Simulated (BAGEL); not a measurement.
# CH3BF (SMILES C[B]F) at ROHF/aug-cc-pVDZ (density fitting with qzvpp-jkfit)

Aim: the vertical doublet–quartet gap of CH3BF at ROHF/aug-cc-pVDZ (density fitting with qzvpp-jkfit), from 2 runs. 

The calculation is run with BAGEL 1.2.2.

4 further runs of the same task are left out: 2 that didn't finish, 2 set aside as unsound or not needed.

**1. The system as given**

CH3BF: 6 atoms, total charge 0, spin state doublet. As SMILES, `C[B]F`. The shape is that of a PBE0-D4/def2-TZVP optimisation.

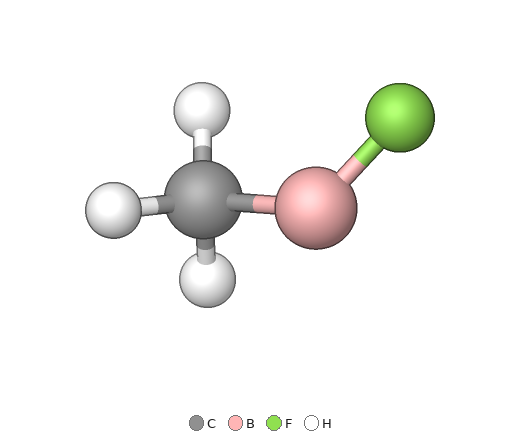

The structure, seen from a chosen angle (carbon grey, boron pink, fluorine green, hydrogen white).

**2. A single-point energy at ROHF/aug-cc-pVDZ (density fitting with qzvpp-jkfit)**

Input file input.json:

```json
{ "bagel": [

{
  "title": "molecule",
  "basis": "aug-cc-pvdz.json",
  "df_basis": "qzvpp-jkfit",
  "angstrom": true,
  "geometry": [
    { "atom": "C", "xyz": [      -0.303700,       0.310500,      -0.173700 ] },
    { "atom": "B", "xyz": [       0.287400,      -1.067600,       0.235500 ] },
    { "atom": "F", "xyz": [       1.486600,      -1.228900,       0.739300 ] },
    { "atom": "H", "xyz": [      -1.223500,       0.495700,       0.389500 ] },
    { "atom": "H", "xyz": [       0.393200,       1.138600,      -0.009600 ] },
    { "atom": "H", "xyz": [      -0.597900,       0.287900,      -1.227200 ] }
  ]
},

{ "title": "rohf", "nopen": 1 },

{ "title": "print", "file": "orbitals.molden", "orbitals": true }

]}
```

The basis set aug-cc-pVDZ is read from a file made from the Basis Set Exchange's data (not shown).

Run with:

```console
BAGEL_NUM_THREADS=1 BAGEL input.json > input.out
```

What it wrote:

```text
* using 1 threads per process

  ===============================================================
  ===============================================================

  *** Geometry ***

  { "atom" : "C", "xyz" : [     -0.573910,      0.586760,     -0.328245 ] },
  { "atom" : "B", "xyz" : [      0.543107,     -2.017472,      0.445031 ] },
  { "atom" : "F", "xyz" : [      2.809267,     -2.322284,      1.397075 ] },
  { "atom" : "H", "xyz" : [     -2.312080,      0.936737,      0.736048 ] },
  { "atom" : "H", "xyz" : [      0.743040,      2.151642,     -0.018141 ] },
  { "atom" : "H", "xyz" : [     -1.129867,      0.544052,     -2.319072 ] },

  Number of auxiliary basis functions:      281

  Since a DF basis is specified, we compute 2- and 3-index integrals:
    o Being stored without compression. Storage requirement is 0.021 GB

  Number of basis functions:       96
  Number of electrons      :       23

    * METHOD: MOLECULE                             0.09

  *** Open-shell HF ***

  === Nuclear Repulsion ===
    57.5849339075

      * DIIS with orbital gradients will be used.

  === ROHF iteration (aug-cc-pvdz.json) ===
      0       -163.41364199          0.04518722           0.04
      1       -163.65788059          0.02597396           0.05
      2       -163.72124042          0.01277236           0.05
      3       -163.74997420          0.00245219           0.04
      4       -163.75135829          0.00099310           0.05
      5       -163.75176630          0.00024138           0.04
      6       -163.75185372          0.00007742           0.05
      7       -163.75187060          0.00002646           0.05
      8       -163.75187625          0.00000945           0.05
      9       -163.75187789          0.00000319           0.05
     10       -163.75187840          0.00000108           0.05
     11       -163.75187846          0.00000048           0.04
     12       -163.75187845          0.00000017           0.05
     13       -163.75187847          0.00000008           0.05
     14       -163.75187848          0.00000004           0.05
     15       -163.75187848          0.00000003           0.05
     16       -163.75187848          0.00000001           0.05
     17       -163.75187848          0.00000001           0.05
    * SCF iteration converged.

    * S^2 (ROHF) is 0.7500

    * Permanent dipole moment:
           (    0.339331,    -0.433699,     0.190118) a.u.

    * METHOD: ROHF                                 0.91

    * METHOD: PRINT                                0.02

  ===============================================================
```

It took 1.2 s on 1 thread of Arm Neoverse V1, shared host.

**3. The quartet**

Input file calc.json:

```json
{ "bagel" : [

{
  "title" : "molecule",
  "basis" : "aug-cc-pvdz.json",
  "df_basis" : "qzvpp-jkfit",
  "angstrom" : true,
  "geometry" : [
    { "atom" : "C", "xyz" : [      -0.303700,       0.310500,      -0.173700 ] },
    { "atom" : "B", "xyz" : [       0.287400,      -1.067600,       0.235500 ] },
    { "atom" : "F", "xyz" : [       1.486600,      -1.228900,       0.739300 ] },
    { "atom" : "H", "xyz" : [      -1.223500,       0.495700,       0.389500 ] },
    { "atom" : "H", "xyz" : [       0.393200,       1.138600,      -0.009600 ] },
    { "atom" : "H", "xyz" : [      -0.597900,       0.287900,      -1.227200 ] }
  ]
},

{ "title" : "rohf", "nopen" : 3 },

{ "title" : "print", "file" : "orbitals.molden", "orbitals" : true }

]}
```

The basis set aug-cc-pVDZ is read from a file made from the Basis Set Exchange's data (not shown).

Run with:

```console
BAGEL_NUM_THREADS=1 BAGEL calc.json > calc.out
```

What it wrote:

```text
* using 1 threads per process

  ===============================================================
  ===============================================================

  *** Geometry ***

  { "atom" : "C", "xyz" : [     -0.573910,      0.586760,     -0.328245 ] },
  { "atom" : "B", "xyz" : [      0.543107,     -2.017472,      0.445031 ] },
  { "atom" : "F", "xyz" : [      2.809267,     -2.322284,      1.397075 ] },
  { "atom" : "H", "xyz" : [     -2.312080,      0.936737,      0.736048 ] },
  { "atom" : "H", "xyz" : [      0.743040,      2.151642,     -0.018141 ] },
  { "atom" : "H", "xyz" : [     -1.129867,      0.544052,     -2.319072 ] },

  Number of auxiliary basis functions:      281

  Since a DF basis is specified, we compute 2- and 3-index integrals:
    o Being stored without compression. Storage requirement is 0.021 GB

  Number of basis functions:       96
  Number of electrons      :       23

    * METHOD: MOLECULE                             0.09

  *** Open-shell HF ***

  === Nuclear Repulsion ===
    57.5849339075

      * DIIS with orbital gradients will be used.

  === ROHF iteration (aug-cc-pvdz.json) ===
      0       -163.10354647          0.04044235           0.04
      1       -163.32142505          0.02670208           0.04
      2       -163.39113395          0.01487409           0.04
      3       -163.43667150          0.00522252           0.04
      4       -163.44865045          0.00451509           0.04
      5       -163.46045898          0.00411221           0.04
      6       -163.48230056          0.00292670           0.04
      7       -163.48858459          0.00169292           0.04
      8       -163.49062228          0.00148946           0.04
      9       -163.49136889          0.00026188           0.04
     10       -163.49132341          0.00014525           0.04
     11       -163.49135442          0.00006959           0.04
     12       -163.49134730          0.00003503           0.04
     13       -163.49134850          0.00002087           0.04
     14       -163.49134671          0.00001417           0.04
     15       -163.49134669          0.00000916           0.04
     16       -163.49134607          0.00000311           0.04
     17       -163.49134674          0.00000158           0.04
     18       -163.49134677          0.00000091           0.04
     19       -163.49134683          0.00000039           0.04
     20       -163.49134684          0.00000020           0.04
     21       -163.49134684          0.00000009           0.04
     22       -163.49134684          0.00000004           0.04
     23       -163.49134684          0.00000003           0.04
     24       -163.49134684          0.00000001           0.04
     25       -163.49134684          0.00000001           0.05
    * SCF iteration converged.

    * S^2 (ROHF) is 3.7500

    * Permanent dipole moment:
           (    0.806028,    -1.576910,     0.517697) a.u.

    * METHOD: ROHF                                 1.24

    * METHOD: PRINT                                0.02

  ===============================================================
```

It took 1.5 s on 1 thread of Arm Neoverse V1, shared host.

**4. Summary of results**

Level: ROHF/aug-cc-pVDZ (density fitting with qzvpp-jkfit).

```
                                        quantity          value
                           doublet: total energy  -163.75188 Eh
                          doublet: dipole moment         1.48 D
                                   doublet: ⟨S²⟩          0.750
                           quartet: total energy  -163.49135 Eh
                          quartet: dipole moment         4.69 D
                                   quartet: ⟨S²⟩          3.750
vertical energy of the quartet above the doublet       7.089 eV
```

At this shape the quartet lies 7.09 eV (163 kcal/mol) above the doublet.
